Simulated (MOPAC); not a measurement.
## Run report: C2H7Ge, frequency calculation (part 1 of 3)

The run: frequency calculation of C2H7Ge, multiplicity 2, SMILES [CH3][GeH][CH3]. Method and program: PM6-D3H4, unrestricted, dispersion D3H4 (MOPAC 23.2.5).

The geometry was optimised with PM6-D3H4.

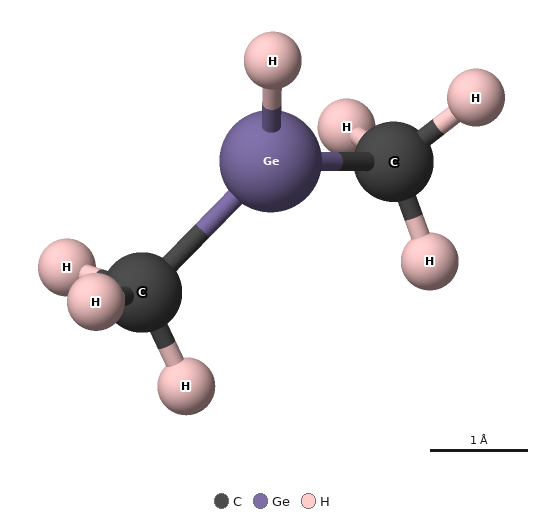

*The structure as given in the input (ball-and-stick view, seen at a tilt). Sticks mark near contacts.*

Bond lengths as drawn: C–Ge 1.91 Å, C–H 1.11 Å and Ge–H 1.49 Å.

Summary:

| quantity | value |
| --- | --- |
| outcome | converged |
| heat of formation | 28.28 kcal/mol |
| basis functions | 19 |
| zero-point energy | 0.073896 hartree |
| wavenumbers, lowest and highest | 6i and 2842 cm⁻¹ |
| hardware | 1 thread of Arm Neoverse V2, 24 GiB of memory available, shared host |
| peak memory | 0.075 GiB |

MOPAC's energies along a path are heats of formation.

Input (c2h7ge.mop):
```
PM6-D3H4 THERMO UHF FORCE AUX(PRECISION=9) THREADS=1
C2H7Ge

C -1.167118 1 0.928880 1 -0.649449 1
Ge 0.626727 1 0.310084 1 -0.443694 1
C 0.988173 1 -0.818724 1 1.052332 1
H -1.796637 1 0.108527 1 -1.065768 1
H -1.202207 1 1.800637 1 -1.338743 1
H -1.579919 1 1.227828 1 0.340427 1
H 1.686300 1 0.660546 1 -1.427327 1
H 0.520918 1 -0.391605 1 1.968457 1
H 0.554126 1 -1.828769 1 0.868270 1
H 2.084064 1 -0.916345 1 1.212313 1
```

Launch command:
```bash
mopac c2h7ge.mop
```

The program's output:
```
MOPAC v23.2.5
PM6-D3H4 CALCULATION RESULTS

 *  PM6-D3H4   - CORRECT DISPERSION AND HYDROGEN BOND TERMS USING THE D3H4 METHOD
 *  UHF        - UNRESTRICTED HARTREE-FOCK CALCULATION
 *  FORCE      - FORCE CALCULATION SPECIFIED
 *  THREADS=1  - MULTI-THREADING NOT USED
 *  AUX        - OUTPUT AUXILIARY INFORMATION
 *  THERMO     - THERMODYNAMIC QUANTITIES TO BE CALCULATED
PM6-D3H4 THERMO UHF FORCE AUX(PRECISION=9) THREADS=1
 C2H7Ge

   ATOM   CHEMICAL          X               Y               Z
  NUMBER   SYMBOL      (ANGSTROMS)     (ANGSTROMS)     (ANGSTROMS)

     1       C         -1.16711800  *   0.92888000  *  -0.64944900  *
     2      Ge          0.62672700  *   0.31008400  *  -0.44369400  *
     3       C          0.98817300  *  -0.81872400  *   1.05233200  *
     4       H         -1.79663700  *   0.10852700  *  -1.06576800  *
     5       H         -1.20220700  *   1.80063700  *  -1.33874300  *
     6       H         -1.57991900  *   1.22782800  *   0.34042700  *
     7       H          1.68630000  *   0.66054600  *  -1.42732700  *
     8       H          0.52091800  *  -0.39160500  *   1.96845700  *
     9       H          0.55412600  *  -1.82876900  *   0.86827000  *
    10       H          2.08406400  *  -0.91634500  *   1.21231300  *

          CARTESIAN COORDINATES

    NO.       ATOM           X           Y           Z

     1         C         -1.1671      0.9289     -0.6494
     2        Ge          0.6267      0.3101     -0.4437
     3         C          0.9882     -0.8187      1.0523
     4         H         -1.7966      0.1085     -1.0658
     5         H         -1.2022      1.8006     -1.3387
     6         H         -1.5799      1.2278      0.3404
     7         H          1.6863      0.6605     -1.4273
     8         H          0.5209     -0.3916      1.9685
     9         H          0.5541     -1.8288      0.8683
    10         H          2.0841     -0.9163      1.2123

           Empirical Formula: C2 H7 Ge  =    10 atoms

      MOLECULAR POINT GROUP   :   Cs

          UHF CALCULATION, NO. OF ALPHA ELECTRONS =   10
                           NO. OF BETA  ELECTRONS =    9

          HEAT OF FORMATION =      28.284599 KCALS/MOLE

          CARTESIAN COORDINATE DERIVATIVES

   NUMBER  ATOM         X            Y            Z

     1       C     -0.000651     0.000177    -0.000843
     2      Ge      0.002445     0.014495    -0.013556
     3       C      0.008550     0.001081     0.024295
     4       H      0.008148    -0.012357    -0.020690
     5       H      0.003061     0.001311     0.004441
     6       H     -0.010291     0.006200     0.006680
     7       H     -0.008300    -0.010511     0.018624
     8       H     -0.015088     0.001131     0.001471
     9       H      0.011148    -0.004283    -0.014431
    10       H      0.000979     0.002755    -0.005992

 DIPOLE           X         Y         Z       TOTAL
 POINT-CHG.     0.032    -0.055     0.060     0.088
 HYBRID        -0.135     0.219     0.022     0.259
 SUM           -0.103     0.164     0.082     0.210

          GRADIENT NORM =   0.05554

          MOLECULAR WEIGHT =  103.67

          ROTATIONAL CONSTANTS IN CM(-1)

          A =    0.52672619   B =    0.18562293   C =    0.14506250

           PRINCIPAL MOMENTS OF INERTIA IN UNITS OF 10**(-40)*GRAM-CM**2

          A =       53.1448   B =      150.8044   C =      192.9703

          ORIENTATION OF MOLECULE IN FORCE CALCULATION

    NO.       ATOM         X         Y         Z

     1          C      -1.7589   -0.2444   -0.0006
     2         Ge       0.1498   -0.2444   -0.0006
     3          C       1.0167    1.4560   -0.0006
     4          H      -2.1295   -0.0110    1.0245
     5          H      -2.1488   -1.2382   -0.3114
     6          H      -2.1371    0.5331   -0.7021
     7          H       0.9259   -1.5129    0.0372
     8          H       0.5378    2.1233   -0.7526
     9          H       0.9164    1.9235    1.0063
    10          H       2.0955    1.3445   -0.2451

    FIRST DERIVATIVES WILL BE USED IN THE CALCULATION OF SECOND DERIVATIVES

          ESTIMATED TIME TO COMPLETE CALCULATION =        0.00 SECONDS

    FOR POINT-GROUP Cs   THERE ARE   2 UNIQUE SYMMETRY FUNCTIONS.

 STEP:   1 TIME =     0.00 SECS, INTEGRAL =      0.00 TIME LEFT: 172800.00
 STEP:   2 TIME =     0.01 SECS, INTEGRAL =      0.01 TIME LEFT: 172799.99
 STEP:   3 TIME =     0.00 SECS, INTEGRAL =      0.01 TIME LEFT: 172799.99
 STEP:   4 TIME =     0.01 SECS, INTEGRAL =      0.02 TIME LEFT: 172799.98
 STEP:   5 TIME =     0.00 SECS, INTEGRAL =      0.02 TIME LEFT: 172799.98
 STEP:   6 TIME =     0.01 SECS, INTEGRAL =      0.02 TIME LEFT: 172799.98
 STEP:   7                       INTEGRAL =      0.02 TIME LEFT: 172799.98
 STEP:   8                       INTEGRAL =      0.02 TIME LEFT: 172799.98
 STEP:   9                       INTEGRAL =      0.02 TIME LEFT: 172799.98
 STEP:  10 TIME =     0.01 SECS, INTEGRAL =      0.03 TIME LEFT: 172799.97
 STEP:  11 TIME =     0.00 SECS, INTEGRAL =      0.03 TIME LEFT: 172799.97
 STEP:  12 TIME =     0.00 SECS, INTEGRAL =      0.03 TIME LEFT: 172799.97
 STEP:  13 TIME =     0.00 SECS, INTEGRAL =      0.03 TIME LEFT: 172799.97
 STEP:  14 TIME =     0.00 SECS, INTEGRAL =      0.03 TIME LEFT: 172799.97
 STEP:  15 TIME =     0.00 SECS, INTEGRAL =      0.03 TIME LEFT: 172799.97
 STEP:  16 TIME =     0.00 SECS, INTEGRAL =      0.03 TIME LEFT: 172799.97
 STEP:  17 TIME =     0.00 SECS, INTEGRAL =      0.03 TIME LEFT: 172799.97
 STEP:  18 TIME =     0.00 SECS, INTEGRAL =      0.03 TIME LEFT: 172799.97
 STEP:  19 TIME =     0.00 SECS, INTEGRAL =      0.03 TIME LEFT: 172799.97
 STEP:  20 TIME =     0.00 SECS, INTEGRAL =      0.03 TIME LEFT: 172799.97
 STEP:  21 TIME =     0.00 SECS, INTEGRAL =      0.03 TIME LEFT: 172799.97
 STEP:  22                       INTEGRAL =      0.03 TIME LEFT: 172799.97
 STEP:  23                       INTEGRAL =      0.03 TIME LEFT: 172799.97
 STEP:  24                       INTEGRAL =      0.03 TIME LEFT: 172799.97
 STEP:  25                       INTEGRAL =      0.03 TIME LEFT: 172799.97
 STEP:  26                       INTEGRAL =      0.03 TIME LEFT: 172799.97
 STEP:  27                       INTEGRAL =      0.03 TIME LEFT: 172799.97
 STEP:  28                       INTEGRAL =      0.03 TIME LEFT: 172799.97
 STEP:  29                       INTEGRAL =      0.03 TIME LEFT: 172799.97
 STEP:  30                       INTEGRAL =      0.03 TIME LEFT: 172799.97

(To convert to Hartree/Bohr^2, multiply by (10^(-21) x N x a0^2)/(4.184 x 627.51) =  0.0642)

           FORCE MATRIX IN MILLIDYNES/ANGSTROM

                  C  1      Ge  2       C  3       H  4       H  5       H  6
 ------------------------------------------------------------------------------
     C    1   9.400512
    Ge    2   2.038904   7.017845
     C    3   0.266134   2.038275   9.400512
     H    4   3.396557   0.466951   0.021515   4.206952
     H    5   3.435908   0.463849   0.039845   0.573477   4.243852
     H    6   3.424429   0.467345   0.025131   0.578923   0.569902   4.232966
     H    7   0.189201   3.071765   0.189064   0.021791   0.012321   0.036115
     H    8   0.024899   0.466966   3.424166   0.004249   0.002267   0.010878
     H    9   0.021772   0.465956   3.396795   0.007108   0.002229   0.004680
     H   10   0.040300   0.463755   3.435850   0.002270   0.008219   0.002342

                  H  7       H  8       H  9       H 10
 ------------------------------------------------------
     H    7   3.354890
     H    8   0.034788   4.232966
     H    9   0.023311   0.578923   4.206952
     H   10   0.012484   0.569902   0.573477   4.243852

          HEAT OF FORMATION =      28.284599 KCALS/MOLE

          ZERO POINT ENERGY      46.370 KCAL/MOL

         NOTE: SYSTEM IS NOT A GROUND STATE, THEREFORE ZERO POINT
         ENERGY IS NOT MEANINGFULL. ZERO POINT ENERGY PRINTED
         DOES NOT INCLUDE THE  1 IMAGINARY FREQUENCIES

           NORMAL COORDINATE ANALYSIS (Total motion = 1 Angstrom)

   Root No.       1         2         3         4         5         6         7         8

                 1 A'      1 A"      2 A'      3 A'      2 A"      4 A'      3 A"      4 A"

                  -6.5      21.2     177.2     183.9     601.5     654.4     694.0     809.7

           1    0.0004    0.0006    0.0113   -0.0039    0.0526    0.1329    0.0881   -0.0026
           2   -0.0002   -0.0004    0.0758   -0.0259    0.0023    0.0032   -0.0028   -0.0025
           3    0.0209   -0.0097    0.0052    0.0232   -0.0000   -0.0017   -0.0017   -0.0318
           4   -0.0000   -0.0002    0.0135   -0.0046   -0.0225   -0.0139   -0.0204    0.0007
           5    0.0001   -0.0002   -0.0220    0.0075   -0.0138    0.0228   -0.0125    0.0005
           6   -0.0083   -0.0000   -0.0045   -0.0183    0.0000    0.0004   -0.0000    0.0000
           7   -0.0000   -0.0001   -0.0727    0.0250    0.0259   -0.0632    0.0375   -0.0034
           8   -0.0005    0.0007    0.0244   -0.0083    0.0458   -0.1170    0.0797   -0.0012
           9    0.0209    0.0098    0.0054    0.0231   -0.0001   -0.0017    0.0018    0.0318
          10    0.0173   -0.0027    0.0377    0.0219    0.0588    0.1217    0.0753    0.2155
          11    0.1452    0.1599    0.1000   -0.0339    0.0259    0.0015   -0.0181    0.0061
          12   -0.0064   -0.0476    0.0094    0.0349    0.0028    0.0037    0.0042    0.0585
          13   -0.0063   -0.0003   -0.0550    0.0117   -0.0144    0.1190    0.1088   -0.0768
          14   -0.0427   -0.0474    0.1019   -0.0362    0.0281    0.0013   -0.0204    0.0055
          15    0.1666    0.1427    0.0081    0.0348   -0.0046   -0.0008    0.0025    0.0525
          16   -0.0079    0.0062    0.0537   -0.0449    0.0938    0.1046    0.0340   -0.1371
          17   -0.0980   -0.1086    0.1010   -0.0387    0.0339    0.0044   -0.0182    0.0010
          18   -0.0832   -0.1327    0.0097    0.0325    0.0019    0.0037    0.0051    0.0567
          19    0.0006    0.0032    0.0095   -0.0113    0.4061   -0.0086   -0.2946    0.0044
          20   -0.0011    0.0019   -0.0155    0.0184    0.2488    0.0139   -0.1805    0.0027
          21   -0.0540   -0.0001    0.1425    0.5641    0.0002    0.0002   -0.0001    0.0001
          22    0.0912   -0.0937   -0.1143    0.0550    0.0729   -0.0514   -0.0009   -0.0613
          23   -0.0376    0.0548   -0.0020    0.0224    0.0680   -0.0912    0.0386   -0.1226
          24   -0.0835    0.1325    0.0100    0.0324   -0.0022    0.0037   -0.0049   -0.0568
          25   -0.1376    0.1409   -0.1063    0.0204    0.0496   -0.0566    0.0181    0.1032
          26    0.0507   -0.0750    0.0117   -0.0349    0.0408   -0.1077    0.0752    0.1893
          27   -0.0065    0.0476    0.0097    0.0349   -0.0030    0.0037   -0.0040   -0.0586
          28    0.0411   -0.0422   -0.0658    0.0271    0.0185   -0.0552    0.0312   -0.0300
          29   -0.0139    0.0212    0.0953   -0.0270   -0.0257   -0.1054    0.1062   -0.0709
          30    0.1670   -0.1422    0.0085    0.0347    0.0046   -0.0008   -0.0025   -0.0525

   Root No.       9        10        11        12        13        14        15        16

                 5 A'      5 A"      6 A'      6 A"      7 A'      7 A"      8 A'      8 A"

                 830.6     856.8     885.0    1325.2    1329.2    1333.5    1337.7    1338.8

           1   -0.0026   -0.0018   -0.0014   -0.0280   -0.0269   -0.0032    0.0052   -0.0175
           2   -0.0012    0.0320   -0.0361    0.0036    0.0042   -0.0231   -0.0198   -0.0019
           3   -0.0323   -0.0021    0.0005    0.0113    0.0122    0.0038    0.0126   -0.0228
           4   -0.0001   -0.0032   -0.0032   -0.0009   -0.0004    0.0000    0.0001   -0.0005
           5   -0.0000   -0.0020    0.0053   -0.0006    0.0006    0.0000   -0.0001   -0.0003
           6    0.0063   -0.0001   -0.0002   -0.0001    0.0001   -0.0000    0.0001   -0.0001
           7    0.0028    0.0277    0.0327   -0.0096    0.0085   -0.0220    0.0153   -0.0098
           8    0.0013   -0.0161   -0.0151   -0.0267    0.0256    0.0077   -0.0138   -0.0146
           9   -0.0323    0.0026    0.0012   -0.0110    0.0123   -0.0036    0.0126    0.0230
          10    0.2121   -0.0363    0.0440    0.1592    0.1582    0.0056    0.0005    0.0053
          11    0.0024   -0.0445    0.0439    0.0026    0.0015    0.2114    0.1965   -0.0258
          12    0.0576    0.0014    0.0015    0.0594    0.0592   -0.0461   -0.0437    0.0052
          13   -0.0672    0.1862   -0.2135    0.1107    0.1009    0.0770    0.0175    0.1067
          14    0.0019   -0.0547    0.0594   -0.0133   -0.0061   -0.0020    0.0406   -0.0985
          15    0.0528    0.0022   -0.0013   -0.0931   -0.1047   -0.1008   -0.1601    0.1771
          16   -0.1429   -0.1621    0.1665    0.1119    0.1056   -0.0451   -0.0932    0.1215
          17   -0.0021   -0.0509    0.0530   -0.0329   -0.0445    0.0684   -0.0022    0.1492
          18    0.0547    0.0056   -0.0055   -0.0952   -0.1055    0.1033    0.0530    0.0956
          19   -0.0002    0.0755   -0.0006   -0.0030    0.0011   -0.0020   -0.0001   -0.0025
          20   -0.0004    0.0462    0.0009   -0.0018   -0.0019   -0.0013    0.0000   -0.0015
          21   -0.0122   -0.0006    0.0045   -0.0004   -0.0010   -0.0003   -0.0008   -0.0003
          22    0.0677   -0.1194   -0.1225    0.0215   -0.0083    0.0404    0.0455    0.1879
          23    0.1262   -0.1210   -0.1240    0.1157   -0.1135   -0.0713    0.0821    0.0400
          24    0.0548   -0.0045   -0.0048    0.0965   -0.1044   -0.1031    0.0522   -0.0958
          25   -0.0978   -0.0558   -0.0594    0.0753   -0.0731    0.1910   -0.1752   -0.0190
          26   -0.1883   -0.0127   -0.0195    0.1411   -0.1394   -0.0917    0.0888    0.0153
          27    0.0577   -0.0006    0.0023   -0.0592    0.0590    0.0465   -0.0439   -0.0044
          28    0.0293    0.0357    0.0441    0.0386   -0.0401    0.0330   -0.0443   -0.0391
          29    0.0600    0.1911    0.2171    0.1054   -0.0925    0.0694    0.0035    0.1400
          30    0.0529   -0.0022   -0.0002    0.0936   -0.1038    0.1005   -0.1615   -0.1762

   Root No.      17        18        19        20        21        22        23        24

                 9 A'     10 A'      9 A"     11 A'     10 A"     12 A'     11 A"     13 A'

                1345.0    2388.0    2655.3    2657.6    2665.2    2666.6    2838.0    2842.0
```

Cost: the MOPAC run behind this (10 atoms in its input) took 0.12 s of wall time on one thread of Arm Neoverse V2. The machine was shared with other jobs.
